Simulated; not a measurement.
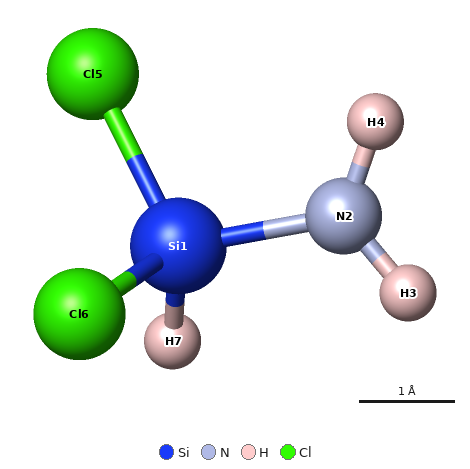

*The structure as given in the input (ball-and-stick view, seen at a tilt; atoms are numbered from 1 in the order of the input).*

Bond lengths as drawn: Cl–Si 2.13 Å, H–N 1.06 Å, H–Si 1.46 Å and N–Si 1.82 Å.

**SiNH3Cl2: geometry relaxation**

The run: geometry relaxation of SiNH3Cl2. Method and program: RHF/def2-SVP.

It belongs to a series of runs on one base structure; here: start relaxed. Figures and captions count atoms from 1; the log counts them from 0 in places.

## Input
```yaml
crystal:
  periodic: [false, false, false]
  atoms:
    - { symbol: Si, position_ang: [0.0, 0.0, 0.0] }
    - { symbol: "N", position_ang: [0.0, 0.0, 1.82] }
    - { symbol: H, position_ang: [-0.877, -0.2713, 2.35] }
    - { symbol: H, position_ang: [0.877, 0.2713, 2.35] }
    - { symbol: Cl, position_ang: [2.0086, 0.0, -0.7093] }
    - { symbol: Cl, position_ang: [-1.0032, 1.7381, -0.7093] }
    - { symbol: H, position_ang: [-0.6877, -1.1914, -0.4862] }
basis:
  gaussian: { orbitals: def2-SVP }
hamiltonian:
  xc: hf
relax:
  f_tol: 0.02
  max_steps: 40
```

Command:
```bash
dft run input.yaml --threads 1 --pin off --max-ram 2048MiB --backend cpu --events-out ev --progress --plain --runs-dir out
```

## Output
```
The last accepted step is kept in [file] (removed where the run ends without a failure and the disk answers)
Engine: dft, x86_64-unknown-linux-gnu
Functional definition: HF
  exchange = exact_x
  correlation = 0
846 factors; integrals over basis functions are off by at most 2.3e-4 eV
mean field evaluation 1: about -34388.0083 eV, gradient 3.1e1 eV
mean field evaluation 2: about -34388.0277 eV, gradient 3.1e1 eV
mean field evaluation 4: about -34390.3741 eV, gradient 2.3e0 eV
mean field evaluation 8: about -34390.3971 eV, gradient 1.3e-1 eV
mean field -34390.39717144 eV, -1263.8237854020 hartree, gradient 4.1e-5 eV, S^2 0.000000; 0 other end points of the search recorded, 0 dependent functions left out
the calculation of the forces begins
reference -34390.39717144 eV, -1263.8237854020 hartree; 29, 29 occupied and 54, 54 virtual orbitals, 846 factors
relax step   1: F+E_penalty+E_count = -34390.39717144 eV  Δ(F+E_penalty+E_count) = +0.000e0 eV  max|allowed force component| = 2.637e0 eV/Å  Δτ_max = 0.0000 Å  (34 SCF iters, accepted)
these checks for a lower state are left out or cut short: starts, cluster_reference, orbital_swaps, neighbouring_geometries, increment
846 factors; integrals over basis functions are off by at most 2.3e-4 eV
mean field evaluation 16: about -34390.8554 eV, gradient 1.2e-3 eV
mean field -34390.85537003 eV, -1263.8406238896 hartree, gradient 2.1e-5 eV, S^2 0.000000; 0 other end points of the search recorded, 0 dependent functions left out
the calculation of the forces begins
reference -34390.85537003 eV, -1263.8406238896 hartree; 29, 29 occupied and 54, 54 virtual orbitals, 846 factors
relax step   2: F+E_penalty+E_count = -34390.85537003 eV  Δ(F+E_penalty+E_count) = -4.582e-1 eV  max|allowed force component| = 1.198e0 eV/Å  Δτ_max = 0.1479 Å  (31 SCF iters, accepted)
these checks for a lower state are left out or cut short: starts, cluster_reference, orbital_swaps, neighbouring_geometries, increment
846 factors; integrals over basis functions are off by at most 2.1e-4 eV
mean field -34390.94236684 eV, -1263.8438209632 hartree, gradient 2.7e-5 eV, S^2 0.000000; 0 other end points of the search recorded, 0 dependent functions left out
the calculation of the forces begins
reference -34390.94236684 eV, -1263.8438209632 hartree; 29, 29 occupied and 54, 54 virtual orbitals, 846 factors
relax step   3: F+E_penalty+E_count = -34390.94236684 eV  Δ(F+E_penalty+E_count) = -8.700e-2 eV  max|allowed force component| = 3.607e-1 eV/Å  Δτ_max = 0.0715 Å  (32 SCF iters, accepted)
these checks for a lower state are left out or cut short: starts, cluster_reference, orbital_swaps, neighbouring_geometries, increment
846 factors; integrals over basis functions are off by at most 2.0e-4 eV
mean field evaluation 32: about -34390.9493 eV, gradient 2.3e-5 eV
mean field -34390.94930886 eV, -1263.8440760779 hartree, gradient 2.8e-5 eV, S^2 0.000000; 0 other end points of the search recorded, 0 dependent functions left out
the calculation of the forces begins
reference -34390.94930886 eV, -1263.8440760779 hartree; 29, 29 occupied and 54, 54 virtual orbitals, 846 factors
relax step   4: F+E_penalty+E_count = -34390.94930886 eV  Δ(F+E_penalty+E_count) = -6.942e-3 eV  max|allowed force component| = 7.922e-2 eV/Å  Δτ_max = 0.0196 Å  (33 SCF iters, accepted)
these checks for a lower state are left out or cut short: starts, cluster_reference, orbital_swaps, neighbouring_geometries, increment
846 factors; integrals over basis functions are off by at most 1.9e-4 eV
mean field -34390.94844342 eV, -1263.8440442735 hartree, gradient 2.7e-5 eV, S^2 0.000000; 0 other end points of the search recorded, 0 dependent functions left out
the calculation of the forces begins
reference -34390.94844342 eV, -1263.8440442735 hartree; 29, 29 occupied and 54, 54 virtual orbitals, 846 factors
relax step   5: F+E_penalty+E_count = -34390.94844342 eV  Δ(F+E_penalty+E_count) = +8.654e-4 eV  max|allowed force component| = 3.049e-1 eV/Å  Δτ_max = 0.0469 Å  (32 SCF iters, rejected (line search))
these checks for a lower state are left out or cut short: starts, cluster_reference, orbital_swaps, neighbouring_geometries, increment
846 factors; integrals over basis functions are off by at most 1.9e-4 eV
mean field -34390.95064273 eV, -1263.8441250966 hartree, gradient 2.7e-5 eV, S^2 0.000000; 0 other end points of the search recorded, 0 dependent functions left out
the calculation of the forces begins
reference -34390.95064273 eV, -1263.8441250966 hartree; 29, 29 occupied and 54, 54 virtual orbitals, 846 factors
relax step   6: F+E_penalty+E_count = -34390.95064273 eV  Δ(F+E_penalty+E_count) = -1.334e-3 eV  max|allowed force component| = 4.584e-2 eV/Å  Δτ_max = 0.0235 Å  (32 SCF iters, accepted)
these checks for a lower state are left out or cut short: starts, cluster_reference, orbital_swaps, neighbouring_geometries, increment
846 factors; integrals over basis functions are off by at most 1.9e-4 eV
mean field -34390.95181995 eV, -1263.8441683589 hartree, gradient 2.7e-5 eV, S^2 0.000000; 0 other end points of the search recorded, 0 dependent functions left out
the calculation of the forces begins
reference -34390.95181995 eV, -1263.8441683589 hartree; 29, 29 occupied and 54, 54 virtual orbitals, 846 factors
relax step   7: F+E_penalty+E_count = -34390.95181995 eV  Δ(F+E_penalty+E_count) = -1.177e-3 eV  max|allowed force component| = 2.972e-2 eV/Å  Δτ_max = 0.0507 Å  (32 SCF iters, accepted)
these checks for a lower state are left out or cut short: starts, cluster_reference, orbital_swaps, neighbouring_geometries, increment
846 factors; integrals over basis functions are off by at most 1.9e-4 eV
mean field -34390.95198444 eV, -1263.8441744038 hartree, gradient 2.7e-5 eV, S^2 0.000000; 0 other end points of the search recorded, 0 dependent functions left out
the calculation of the forces begins
reference -34390.95198444 eV, -1263.8441744038 hartree; 29, 29 occupied and 54, 54 virtual orbitals, 846 factors
relax step   8: F+E_penalty+E_count = -34390.95198444 eV  Δ(F+E_penalty+E_count) = -1.645e-4 eV  max|allowed force component| = 5.967e-3 eV/Å  Δτ_max = 0.0230 Å  (32 SCF iters, accepted)
846 factors; integrals over basis functions are off by at most 1.9e-4 eV
mean field evaluation 64: about -34388.7115 eV, gradient 3.1e1 eV
```

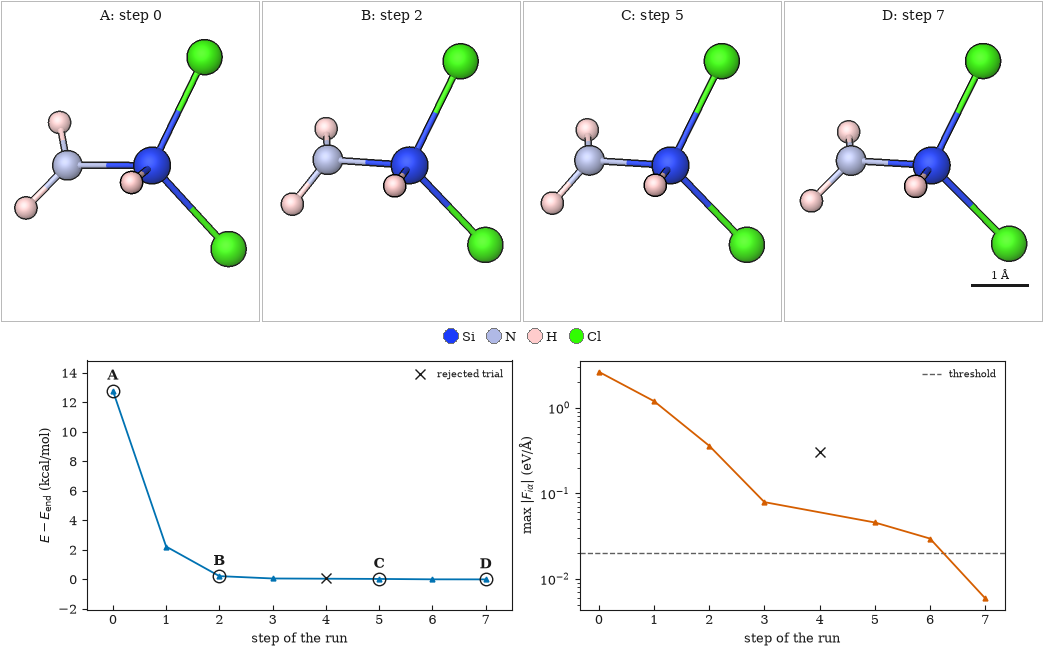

*Frames of the relaxation (ball-and-stick view, seen at an oblique angle) above the curves, on which the letters mark them (the first geometry is step 0 here and step 1 in the log).*

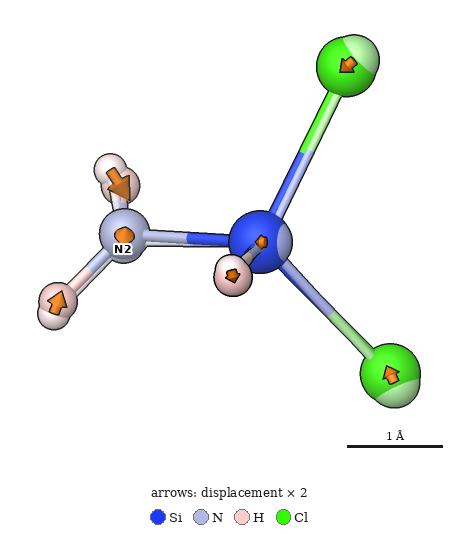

*Start (faint) and end (solid) with the displacements as orange arrows, magnified 2 times (ball-and-stick view, seen at an oblique angle). The two geometries are laid on each other by the best rigid fit.*

H4 moves most after the best rigid fit: 0.20 Å. Largest moves by element: H 0.20 Å, N 0.13 Å, Cl 0.11 Å, Si 0.06 Å. Distances before and after: Si1–N2 1.820 → 1.695 Å, Si1–Cl5 2.130 → 2.060 Å, N2–H3 1.060 → 1.002 Å, Si1–Cl6 2.128 → 2.073 Å. Among the angles that change: H3–N2–H4 120.0° → 112.2°, N2–Si1–Cl6 109.5° → 114.0°, Cl6–Si1–H7 109.5° → 106.4°. Over 7 geometry steps the energy falls by 12.8 kcal/mol. Largest force component: 2.6 eV/Å at the start, 0.006 eV/Å at the end. The line search rejected the trial step at point 4 (counted from 0) and went back. (Atoms are counted from 1 in the order of the input.)

```
mean field -34390.95198444 eV, -1263.8441744038 hartree, gradient 2.7e-5 eV, S^2 0.000000; 1 other end points of the search recorded, 0 dependent functions left out
the calculation of the forces begins
reference -34390.95198444 eV, -1263.8441744038 hartree; 29, 29 occupied and 54, 54 virtual orbitals, 846 factors
Total energy: -34390.95198444 eV, -1263.8441744038 hartree
Atom 0 at    -0.002725    -0.013000     0.063649 Å, force     0.002216     0.001083    -0.005569 eV/Å
Atom 1 at     0.057127    -0.093217     1.755686 Å, force    -0.005967    -0.000394    -0.005507 eV/Å
Atom 2 at    -0.757364    -0.304895     2.299040 Å, force     0.001800    -0.001686     0.002924 eV/Å
Atom 3 at     0.744569     0.408837     2.283347 Å, force     0.000609     0.000444     0.003819 eV/Å
Atom 4 at     1.936413    -0.003310    -0.630378 Å, force    -0.001210    -0.000619    -0.000925 eV/Å
Atom 5 at    -0.917181     1.698073    -0.665827 Å, force     0.000785    -0.000151     0.000394 eV/Å
Atom 6 at    -0.743138    -1.145789    -0.490316 Å, force     0.001768     0.001324     0.004864 eV/Å
Dipole moment:    -0.184863    -0.174623     0.502757 e Å
```

## Trajectory as extended XYZ (Å, eV, eV/Å), 8 frames, from step=1 to step=8
```
7
Properties=species:S:1:pos:R:3:forces:R:3 step=1 energy=-34390.39717
Si    0.0000    0.0000    0.0000    0.4516   0.8733   2.6370
N     0.0000    0.0000    1.8200    0.3574  -0.1100  -1.2936
H    -0.8770   -0.2713    2.3500    2.3606   0.7675  -0.9657
H     0.8770    0.2713    2.3500   -2.4136  -0.6720  -0.9264
Cl    2.0086    0.0000   -0.7093   -1.3481   0.0867   0.5427
Cl   -1.0032    1.7381   -0.7093    0.6462  -1.0479   0.2228
H    -0.6877   -1.1914   -0.4862   -0.0541   0.1025  -0.2167
7
Properties=species:S:1:pos:R:3:forces:R:3 step=2 energy=-34390.85537
Si   -0.0315   -0.0128    0.0508    0.3624  -0.1629   1.1980
N     0.0677   -0.1286    1.7926   -0.1161   0.6219  -0.3942
H    -0.7897   -0.2255    2.3425    0.9155   0.1556  -0.3994
H     0.8296    0.3474    2.3050   -1.1708  -0.6467  -0.7157
Cl    1.9214    0.0361   -0.5968    0.0842  -0.0373  -0.0491
Cl   -0.9421    1.6751   -0.7236   -0.0818   0.0477   0.1751
H    -0.7376   -1.1449   -0.5554    0.0068   0.0216   0.1853
7
Properties=species:S:1:pos:R:3:forces:R:3 step=3 energy=-34390.94237
Si   -0.0039   -0.0217    0.0591   -0.0607  -0.2110   0.2526
N     0.0611   -0.1324    1.7587    0.1358   0.3393   0.1523
H    -0.7853   -0.2001    2.2990    0.1780  -0.0206  -0.0859
H     0.7883    0.3544    2.2680   -0.3607  -0.2569  -0.2337
Cl    1.9408    0.0263   -0.5994    0.0896  -0.0205  -0.0702
Cl   -0.9470    1.6712   -0.6523   -0.0581   0.1565  -0.0236
H    -0.7364   -1.1510   -0.5180    0.0760   0.0132   0.0086
7
Properties=species:S:1:pos:R:3:forces:R:3 step=4 energy=-34390.94931
Si   -0.0052   -0.0227    0.0627    0.0057  -0.0553   0.0199
N     0.0567   -0.1209    1.7565   -0.0191   0.0792  -0.0017
H    -0.7822   -0.2112    2.2980    0.0204  -0.0306   0.0004
H     0.7742    0.3621    2.2633   -0.0086  -0.0246   0.0124
Cl    1.9395    0.0138   -0.6117    0.0107   0.0062  -0.0155
Cl   -0.9438    1.6861   -0.6400    0.0000  -0.0089  -0.0097
H    -0.7214   -1.1605   -0.5137   -0.0091   0.0340  -0.0058
7
Properties=species:S:1:pos:R:3:forces:R:3 step=5 energy=-34390.94844 accepted=F
Si    0.0032   -0.0172    0.0645   -0.0236  -0.0246   0.0067
N     0.0579   -0.0985    1.7591    0.2261   0.0115  -0.2323
H    -0.7711   -0.2554    2.2869   -0.3049  -0.0885   0.1878
H     0.7496    0.3854    2.2958    0.0851   0.0416  -0.0202
Cl    1.9363   -0.0049   -0.6432    0.0096   0.0258   0.0349
Cl   -0.9341    1.6904   -0.6437    0.0157   0.0042  -0.0220
H    -0.7240   -1.1531   -0.5043   -0.0079   0.0300   0.0452
7
Properties=species:S:1:pos:R:3:forces:R:3 step=6 energy=-34390.95064
Si   -0.0051   -0.0197    0.0627   -0.0022  -0.0249   0.0175
N     0.0561   -0.1114    1.7560   -0.0217   0.0458  -0.0044
H    -0.7762   -0.2337    2.3008    0.0101  -0.0213  -0.0033
H     0.7703    0.3685    2.2694    0.0022  -0.0098   0.0082
Cl    1.9388    0.0107   -0.6141    0.0127   0.0051  -0.0150
Cl   -0.9394    1.6879   -0.6506    0.0063  -0.0111  -0.0013
H    -0.7270   -1.1557   -0.5090   -0.0074   0.0163  -0.0016
7
Properties=species:S:1:pos:R:3:forces:R:3 step=7 energy=-34390.95182
Si   -0.0036   -0.0145    0.0635    0.0069   0.0026   0.0028
N     0.0552   -0.0949    1.7560    0.0093   0.0006  -0.0297
H    -0.7645   -0.2830    2.2999   -0.0022  -0.0029   0.0164
H     0.7563    0.3917    2.2802   -0.0081  -0.0002   0.0095
Cl    1.9375    0.0021   -0.6251   -0.0049  -0.0003   0.0015
Cl   -0.9252    1.6935   -0.6636    0.0011   0.0027  -0.0031
H    -0.7380   -1.1482   -0.4958   -0.0022  -0.0025   0.0026
7
Properties=species:S:1:pos:R:3:forces:R:3 step=8 energy=-34390.95198
Si   -0.0027   -0.0130    0.0636    0.0022   0.0011  -0.0056
N     0.0571   -0.0932    1.7557   -0.0060  -0.0004  -0.0055
H    -0.7574   -0.3049    2.2990    0.0018  -0.0017   0.0029
H     0.7446    0.4088    2.2833    0.0006   0.0004   0.0038
Cl    1.9364   -0.0033   -0.6304   -0.0012  -0.0006  -0.0009
Cl   -0.9172    1.6981   -0.6658    0.0008  -0.0002   0.0004
H    -0.7431   -1.1458   -0.4903    0.0018   0.0013   0.0049
```

## Results in brief

| quantity | value |
| --- | --- |
| outcome | converged |
| total energy | −34390.9520 eV |
| mean-field energy | −34390.9520 eV |
| largest force (length of the vector) at the end | 0.008 eV/Å |
| hardware | 1 thread of Intel Xeon @ 2.50GHz (Skylake/Cascade Lake), 32 GiB of memory available, shared host |
| wall time | 16 s |
| peak memory | 0.17 GiB |
